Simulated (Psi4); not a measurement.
**Run report: AlH2OF3, single-point calculation**

The run: single-point calculation of AlH2OF3, SMILES [OH2+][Al-]([F])([F])[F]. Method and program: HF/aug-cc-pVDZ, RHF (Psi4 1.11).

The geometry comes from this level: PBE0-D4/def2-TZVP.

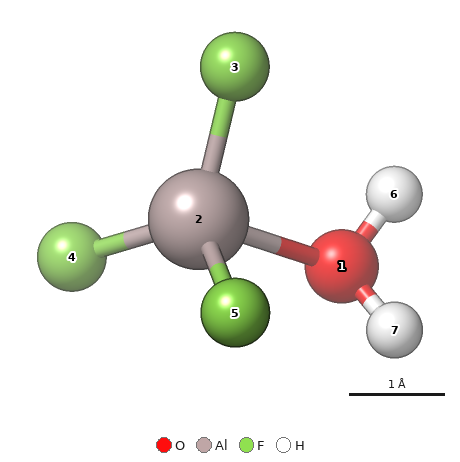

The input geometry (ball-and-stick view, seen at a tilt; atoms are numbered from 1 in the order of the input). Sticks mark near contacts. Bond lengths as drawn: Al–F 1.64 to 1.65 Å, Al–O 1.94 Å and H–O 0.97 Å.

### Input (job.py)
```python
import psi4

psi4.set_memory('1600 MB')
psi4.set_num_threads(1)
psi4.set_output_file('psi4.out', False)

m = psi4.geometry("""
O     -0.871000     0.586100     0.358000
Al     0.496000    -0.551000    -0.409900
F      0.962500    -1.255200     1.013300
F     -0.290400    -1.501300    -1.496900
F      1.430100     0.675100    -1.012400
H     -0.962400     0.456200     1.310000
H     -0.703600     1.522000     0.192000
units angstrom
symmetry c1
""")

options = {'basis': 'aug-cc-pVDZ', 'reference': 'rhf', 'scf_type': 'df', 'guess': 'sap'}
psi4.set_options(options)

result, w = psi4.energy('scf', return_wfn=True)
print(f'scf energy: {result:.10f} Eh')
for k, v in sorted(psi4.core.scalar_variables().items()):
    print(f'{k:45s} {v:18.10f}')
```

Run on 1 thread of AMD EPYC (Zen 3), 24 GiB of memory available, shared host.

Launched with:
```bash
python job.py
```

### What the program printed
```
Psi4 1.11 release

   => Loading Basis Set <=

    Name: AUG-CC-PVDZ
    Role: ORBITAL
    Keyword: BASIS

         ---------------------------------------------------------
                                   SCF
                              RHF Reference
                        1 Threads,   1525 MiB Core
         ---------------------------------------------------------

  ==> Geometry <==

    Molecular point group: c1
    Full point group: C1

    Geometry (in Angstrom), charge = 0, multiplicity = 1:

       Center              X                  Y                   Z               Mass
    ------------   -----------------  -----------------  -----------------  -----------------
         O           -1.240758532734     1.008130976160     0.674131588218    15.994914619570
         AL           0.126241467266    -0.128969023840    -0.093768411782    26.981538530000
         F            0.592741467266    -0.833169023840     1.329431588218    18.998403162730
         F           -0.660158532734    -1.079269023840    -1.180768411782    18.998403162730
         F            1.060341467266     1.097130976160    -0.696268411782    18.998403162730
         H           -1.332158532734     0.878230976160     1.626131588218     1.007825032230
         H           -1.073358532734     1.944030976160     0.508131588218     1.007825032230

  Running in c1 symmetry.

  Rotational constants: A =      0.11911  B =      0.11561  C =      0.10558 [cm^-1]
  Rotational constants: A =   3570.90297  B =   3465.87839  C =   3165.28607 [MHz]
  Nuclear repulsion =  252.174320824782797

  Charge       = 0
  Multiplicity = 1
  Electrons    = 50
  Nalpha       = 25
  Nbeta        = 25

  ==> Algorithm <==

  SCF Algorithm Type is DF.
  DIIS enabled.
  MOM disabled.
  Fractional occupation disabled.
  Guess Type is SAP.
  Energy threshold   = 1.00e-06
  Density threshold  = 1.00e-06
  Integral threshold = 1.00e-12

  ==> Primary Basis <==

  Basis Set: AUG-CC-PVDZ
    Blend: AUG-CC-PVDZ
    Number of shells: 57
    Number of basis functions: 137
    Number of Cartesian functions: 147
    Spherical Harmonics?: true
    Max angular momentum: 2

   => Loading Basis Set <=

    Name: (AUG-CC-PVDZ AUX)
    Role: JKFIT
    Keyword: DF_BASIS_SCF

  ==> Integral Setup <==

  DFHelper Memory: AOs need 0.080 GiB; user supplied 1.118 GiB.
  SCF_SUBTYPE=INCORE selected. In-core MEM_DF algorithm will be used.
  Using in-core AOs.

  ==> MemDFJK: Density-Fitted J/K Matrices <==

    J tasked:                   Yes
    K tasked:                   Yes
    wK tasked:                   No
    Memory [MiB]:              1144
    Algorithm:                 Core
    Schwarz Cutoff:           1E-12
    Mask sparsity (%):       0.0000
    Fitting Condition:        1E-10

   => Auxiliary Basis Set <=

  Basis Set: (AUG-CC-PVDZ AUX)
    Blend: AUG-CC-PVDZ-JKFIT
    Number of shells: 176
    Number of basis functions: 536
    Number of Cartesian functions: 624
    Spherical Harmonics?: true
    Max angular momentum: 3

  Minimum eigenvalue in the overlap matrix is 1.9051498238E-04.
  Reciprocal condition number of the overlap matrix is 2.2137423455E-05.
    Using symmetric orthogonalization.

  ==> Pre-Iterations <==

  ==> SAP guess <==

   => Molecular Quadrature <=

    Radial Scheme          =       TREUTLER
    Pruning Scheme         =           NONE
    Nuclear Scheme         =       TREUTLER

    Blocking Scheme        =         OCTREE
    BS radius alpha        =              1
    Pruning alpha          =              1
    Radial Points          =             75
    Spherical Points       =            302
    Total Points           =         153638
    Total Blocks           =           1203
    Max Points             =            256
    Max Functions          =            137
    Weights Tolerance      =       1.00E-15

   -------------------------------------------------------
    Irrep   Nso     Nmo     Nalpha   Nbeta   Ndocc  Nsocc
   -------------------------------------------------------
     A        137     137      25      25      25       0
   -------------------------------------------------------
    Total     137     137      25      25      25       0
   -------------------------------------------------------

  ==> Iterations <==

                           Total Energy        Delta E     RMS |[F,P]|

   @DF-RHF iter   1:  -616.06758669349574   -6.16068e+02   8.78186e-03 ADIIS/DIIS
   @DF-RHF iter   2:  -616.45770839649458   -3.90122e-01   4.61407e-03 ADIIS/DIIS
   @DF-RHF iter   3:  -616.59223761573924   -1.34529e-01   6.40953e-04 ADIIS/DIIS
   @DF-RHF iter   4:  -616.59520257398401   -2.96496e-03   8.85904e-05 DIIS
   @DF-RHF iter   5:  -616.59532153124565   -1.18957e-04   2.97464e-05 DIIS
   @DF-RHF iter   6:  -616.59533668300071   -1.51518e-05   1.33352e-05 DIIS
   @DF-RHF iter   7:  -616.59533859209273   -1.90909e-06   2.45119e-06 DIIS
   @DF-RHF iter   8:  -616.59533868770586   -9.56131e-08   3.11726e-07 DIIS
  Energy and wave function converged.

  ==> Post-Iterations <==

    Orbital Energies [Eh]
    ---------------------

    Doubly Occupied:

       1A    -58.525393     2A    -26.260972     3A    -26.260957
       4A    -26.253990     5A    -20.704681     6A     -4.932600
       7A     -3.250047     8A     -3.249206     9A     -3.249099
      10A     -1.548066    11A     -1.536291    12A     -1.530759
      13A     -1.491325    14A     -0.853774    15A     -0.766668
      16A     -0.694264    17A     -0.670222    18A     -0.656775
      19A     -0.647118    20A     -0.620165    21A     -0.619483
      22A     -0.613425    23A     -0.610921    24A     -0.602153
      25A     -0.593924

    Virtual:

      26A      0.010679    27A      0.037999    28A      0.041608
      29A      0.045235    30A      0.063387    31A      0.071783
      32A      0.149851    33A      0.150273    34A      0.160537
      35A      0.161208    36A      0.171666    37A      0.186997
      38A      0.194412    39A      0.205843    40A      0.214312
      41A      0.217325    42A      0.218287    43A      0.237559
      44A      0.282825    45A      0.313400    46A      0.327115
      47A      0.356991    48A      0.366617    49A      0.378163
      50A      0.384011    51A      0.392970    52A      0.410660
      53A      0.425445    54A      0.443177    55A      0.448402
      56A      0.451192    57A      0.474689    58A      0.474776
      59A      0.504102    60A      0.508759    61A      0.522474
      62A      0.523007    63A      0.585722    64A      0.604712
      65A      0.612228    66A      0.631422    67A      0.632250
      68A      0.679367    69A      0.689175    70A      0.699218
      71A      0.830224    72A      0.841138    73A      0.914956
      74A      0.930313    75A      0.951916    76A      1.173334
      77A      1.214894    78A      1.215637    79A      1.329999
      80A      1.362980    81A      1.374584    82A      1.379482
      83A      1.420831    84A      1.471736    85A      1.472271
      86A      1.492231    87A      1.516901    88A      1.530697
      89A      1.538280    90A      1.567540    91A      1.603900
      92A      1.654421    93A      1.660551    94A      1.691790
      95A      1.722748    96A      1.725869    97A      1.732796
      98A      1.833662    99A      1.865205   100A      1.939890
     101A      1.986634   102A      2.099056   103A      2.144196
     104A      2.169348   105A      2.202043   106A      2.221280
     107A      2.323746   108A      2.331773   109A      2.420528
     110A      2.438981   111A      2.449778   112A      2.565895
     113A      2.727157   114A      2.955844   115A      3.048475
     116A      3.154029   117A      3.242985   118A      3.652690
     119A      3.655296   120A      3.716990   121A      3.984719
     122A      4.231863   123A      4.906521   124A      4.910269
     125A      4.910920   126A      4.983686   127A      4.999618
     128A      5.012620   129A      5.030498   130A      5.064738
     131A      5.069421   132A      5.097684   133A      5.107443
     134A      5.118936   135A      5.126337   136A      5.265562
     137A      5.282397

    Final Occupation by Irrep:
              A
    DOCC [    25 ]
    NA   [    25 ]
    NB   [    25 ]

  @DF-RHF Final Energy:  -616.59533868770586

   => Energetics <=

    Nuclear Repulsion Energy =            252.1743208247827965
    One-Electron Energy =               -1364.0547069466533685
    Two-Electron Energy =                 495.2850474341646532
    Total Energy =                       -616.5953386877058620

Computation Completed

Properties will be evaluated at   0.000000,   0.000000,   0.000000 [a0]

Properties computed using the SCF density matrix

 Multipole Moments:

 ------------------------------------------------------------------------------------
     Multipole            Electronic (a.u.)      Nuclear  (a.u.)        Total (a.u.)
 ------------------------------------------------------------------------------------

 L = 1.  Multiply by 2.5417464519 to convert [e a0] to [Debye]
 Dipole X            :          2.1872077           -3.3148189           -1.1276113
 Dipole Y            :         -2.0613134            3.5393603            1.4780469
 Dipole Z            :         -1.4593786            2.6075942            1.1482155
 Magnitude           :                                                    2.1850695

 ------------------------------------------------------------------------------------

	total time  =          3 seconds =       0.05 minutes
```

### Standard output
```
scf energy: -616.5953386877 Eh
CURRENT ENERGY                                   -616.5953386877
CURRENT REFERENCE ENERGY                         -616.5953386877
DD SOLVATION ENERGY                                 0.0000000000
HF KINETIC ENERGY                                 616.1637725316
HF POTENTIAL ENERGY                             -1232.7591112193
HF TOTAL ENERGY                                  -616.5953386877
HF VIRIAL RATIO                                     2.0007004082
NUCLEAR REPULSION ENERGY                          252.1743208248
ONE-ELECTRON ENERGY                             -1364.0547069467
PCM POLARIZATION ENERGY                             0.0000000000
PE ENERGY                                           0.0000000000
SCF ITERATION ENERGY                             -616.5953386877
SCF ITERATIONS                                      8.0000000000
SCF TOTAL ENERGY                                 -616.5953386877
TWO-ELECTRON ENERGY                               495.2850474342
XC GRID RADIAL POINTS                              75.0000000000
XC GRID SPHERICAL POINTS                          302.0000000000
XC GRID TOTAL POINTS                           153638.0000000000
```

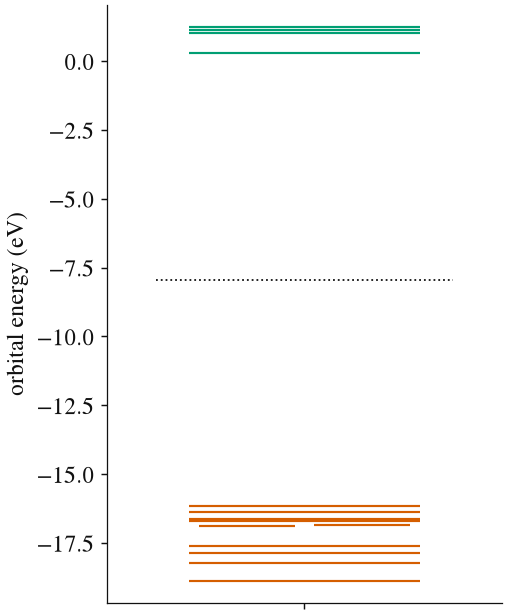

Orbital energies near the frontier; the dotted line parts filled from empty levels, and levels within 0.02 eV of each other stand side by side. Highest filled −16.16 eV, lowest empty 0.29 eV, 16.45 eV apart.

### Summary

| quantity | value |
| --- | --- |
| outcome | converged |
| total energy | −616.595339 hartree |
| basis functions | 137 |
| HOMO | −16.16 eV |
| LUMO | 0.29 eV |
| dipole moment | 5.55 D |
| wall time | 3.9 s |
| peak memory | 0.3 GiB |
